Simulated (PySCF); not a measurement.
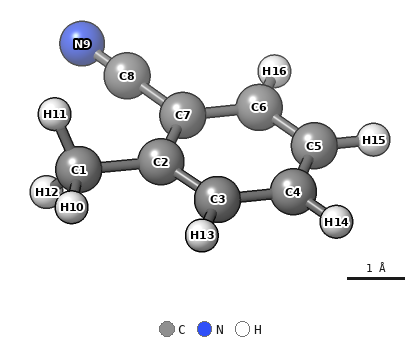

Figure 1. The input geometry (ball-and-stick view, seen at a tilt; atoms are numbered from 1 in the order of the input).

## C8H7N: NMR shielding calculation

C8H7N (o-tolunitrile), SMILES Cc1ccccc1C#N, computed with GIAO OLYP/pcSseg-1 NMR shielding, non-relativistic, gas phase (PySCF 2.14.0).

The geometry comes from this level: GFN2-xTB. It belongs to a series of runs on one base structure; here: OLYP/pcSseg-1; grid level 3; aux def2-qzvpp-jkfit. Figures and captions count atoms from 1; the log counts them from 0 in places.

### Input file
```
{"job": {"kind": "nmr", "xc": "OLYP", "basis": "pcSseg-1", "pop": false, "grid": 3, "scf": {"aux": "def2-qzvpp-jkfit"}}, "charge": 0, "multiplicity": 1}
C      1.976620     0.819043     0.135458
C      0.539229     0.415543     0.038855
C     -0.480782     1.353057    -0.016148
C     -1.807522     0.964319    -0.105536
C     -2.142510    -0.379833    -0.142386
C     -1.146618    -1.335356    -0.089327
C      0.188172    -0.941763    -0.000263
C      1.194975    -1.932620     0.053145
N      2.007893    -2.740515     0.095845
H      2.075402     1.901488     0.156301
H      2.427628     0.407259     1.038205
H      2.539545     0.430131    -0.713099
H     -0.232123     2.404106     0.012695
H     -2.583633     1.714200    -0.146793
H     -3.176375    -0.682121    -0.211610
H     -1.387500    -2.387994    -0.116753
```

The first line tells a small driver script what to run in PySCF; the rest is the geometry in Å.

Launched with:
```bash
OMP_NUM_THREADS=1 python <driver script> task.json out
```

### Output
```
final grid: 195504 points
cycle   1  E = -363.5448748966  dE =  1.235e+00  |g| = 5.795e-01  |ddm| = 4.225e+00
cycle   2  E = -363.3162515102  dE =  2.286e-01  |g| = 1.149e+00  |ddm| = 1.936e+00
cycle   3  E = -363.5912993976  dE = -2.750e-01  |g| = 4.264e-01  |ddm| = 1.431e+00
cycle   4  E = -363.6347525585  dE = -4.345e-02  |g| = 5.063e-02  |ddm| = 4.179e-01
cycle   5  E = -363.6352606362  dE = -5.081e-04  |g| = 2.304e-02  |ddm| = 8.974e-02
cycle   6  E = -363.6353941383  dE = -1.335e-04  |g| = 9.121e-03  |ddm| = 3.648e-02
cycle   7  E = -363.6354150089  dE = -2.087e-05  |g| = 3.547e-03  |ddm| = 1.208e-02
cycle   8  E = -363.6354181426  dE = -3.134e-06  |g| = 1.102e-03  |ddm| = 4.067e-03
cycle   9  E = -363.6354184616  dE = -3.190e-07  |g| = 2.239e-04  |ddm| = 1.320e-03
cycle  10  E = -363.6354184747  dE = -1.308e-08  |g| = 7.761e-05  |ddm| = 3.347e-04
cycle  11  E = -363.6354184761  dE = -1.398e-09  |g| = 2.872e-05  |ddm| = 9.384e-05
cycle  12  E = -363.6354184762  dE = -1.831e-10  |g| = 9.736e-06  |ddm| = 3.467e-05
converged SCF energy = -363.6354184762

GIAO shielding tensors (ppm)
atom      isotropic    diamagn.    paramagn.     s11        s22        s33       span
  0 C      158.737     245.955     -87.218    141.748    152.450    182.012     40.264
  1 C       40.727     256.364    -215.637    -52.063      0.985    173.260    225.324
  2 C       54.871     249.271    -194.400    -43.098     50.174    157.537    200.635
  3 C       53.324     251.205    -197.881    -49.269     38.567    170.674    219.943
  4 C       58.358     251.354    -192.996    -43.447     43.973    174.546    217.993
  5 C       50.459     245.331    -194.871    -52.025     36.873    166.530    218.555
  6 C       72.201     256.351    -184.150    -18.410     75.292    159.721    178.131
  7 C       65.170     259.805    -194.636    -50.705    -36.350    282.564    333.269
  8 N      -45.314     343.665    -388.979   -187.703   -166.744    218.507    406.210
  9 H       29.572      29.232       0.341     24.798     28.992     34.927     10.129
 10 H       28.828      28.712       0.117     24.283     28.266     33.935      9.652
 11 H       28.826      28.703       0.124     24.286     28.252     33.941      9.655
 12 H       24.299      32.735      -8.436     20.884     23.642     28.372      7.488
 13 H       24.204      30.415      -6.211     21.174     24.431     27.008      5.834
 14 H       24.338      29.936      -5.598     21.273     24.791     26.949      5.676
 15 H       23.998      30.888      -6.890     20.732     23.222     28.042      7.310
```

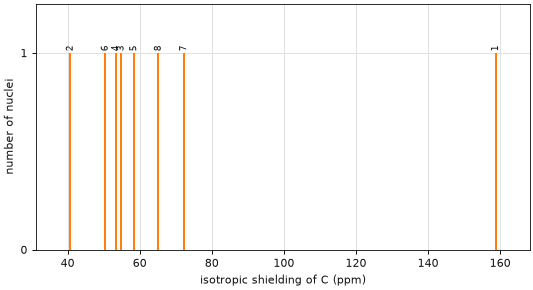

Figure 2. Isotropic shieldings of the carbon nuclei in this fixed geometry, labelled by atom number; shielding grows to the right, so chemical shift grows to the left. The least shielded is C2 (40.7 ppm), the most shielded C1 (158.7 ppm).

### Summary

| quantity | value |
| --- | --- |
| outcome | converged |
| total energy | −363.635418 hartree |
| HOMO | −6.41 eV |
| LUMO | −2.11 eV |
| dipole moment | 4.09 D |
| isotropic shielding, C | 40.7 to 158.7 ppm |
| isotropic shielding, N | −45.3 ppm |
| isotropic shielding, H | 24.0 to 29.6 ppm |
| hardware | 1 CPU thread, shared host |
| wall time | 60 s |
| peak memory | 0.73 GiB |

### Notes

Settings chosen away from the usual ones: OLYP/pcSseg-1; grid level 3; aux def2-qzvpp-jkfit.

Hardware used: one thread of Arm Neoverse N1. The machine was shared with other jobs.
